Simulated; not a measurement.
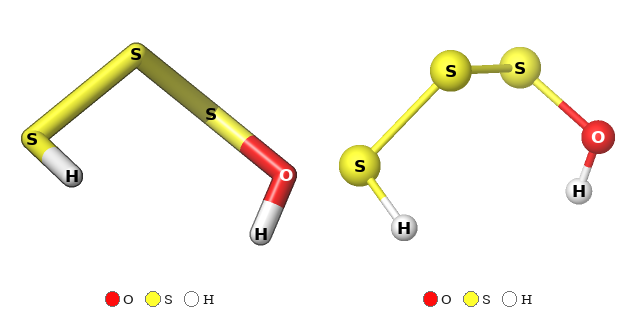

Two views of one molecule.

The geometry was computed by an optimisation with PBE0-D4/def2-TZVP. No frequency run is at hand to confirm it as a minimum.

Description:

The molecule is H2OS3. The point group is C1. Coordination: 1 O bent; 3 S bent.

The parts below concern this one geometry. Atoms keep their numbers from picture to picture.

### Charges

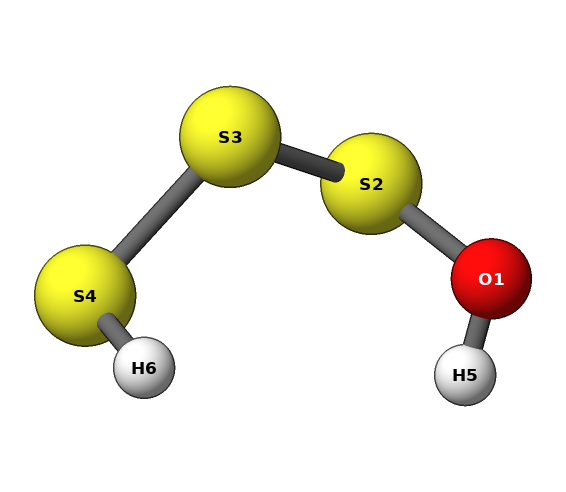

The questions are on Mulliken charges. No frequency run is at hand to confirm it as a minimum. Level of theory: RKS PBE0-D4/def2-TZVP.

Give the Mulliken charges atom by atom.

```json
{"atom": "O1", "value (e)": "−0.41"}
{"atom": "S2", "value (e)": "0.10"}
{"atom": "S3", "value (e)": "−0.01"}
{"atom": "S4", "value (e)": "−0.18"}
{"atom": "H5", "value (e)": "0.33"}
{"atom": "H6", "value (e)": "0.17"}
```

### Dipole moment

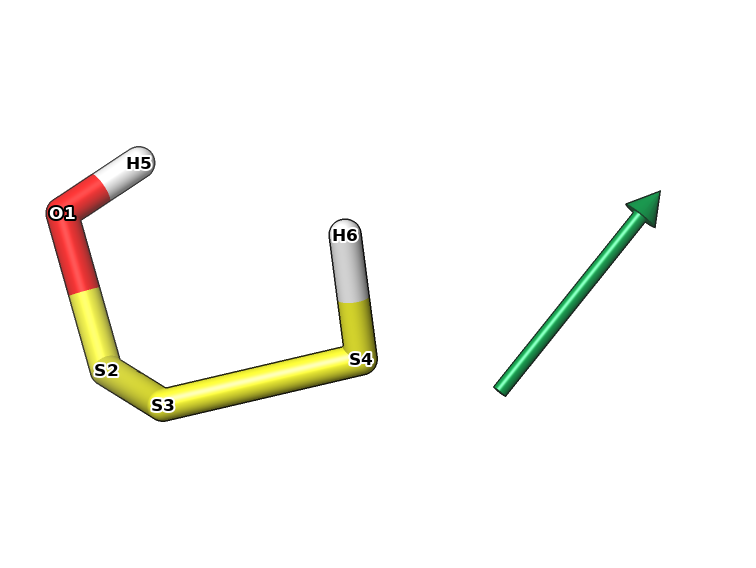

The arrow beside the molecule shows the direction of the dipole moment, from the negative to the positive end (its length means nothing). No frequency run is at hand to confirm it as a minimum. Method: RKS PBE0-D4/def2-TZVP.

Question: Estimate the dipole moment.

Answer: 2.06 D; it points from the side of S3 to the side of H6 (the outermost atoms at the two ends).

### Electronic properties

No frequency run is at hand to confirm it as a minimum. Method: RKS PBE0-D4/def2-TZVPP.

Predict the main results.

- HOMO energy (Kohn–Sham orbital): −7.20 eV
- LUMO energy (Kohn–Sham orbital): −1.20 eV
- HOMO–LUMO gap: 5.99 eV

Mulliken values depend strongly on the basis set and can even reverse the polarity of a bond.

Wall times with 6 atoms in the input: PBE0-D4/def2-TZVPP, 2.4 s; PBE0-D4/def2-TZVP, 22 s. They ran on 2 threads of Arm Neoverse V2. Launch command: `dft run in.yaml --threads 2 --pin off --events-out ev --progress --plain --max-ram 4352MiB`. This isn't a like-for-like benchmark. The hosts were shared, and the program was a development build.
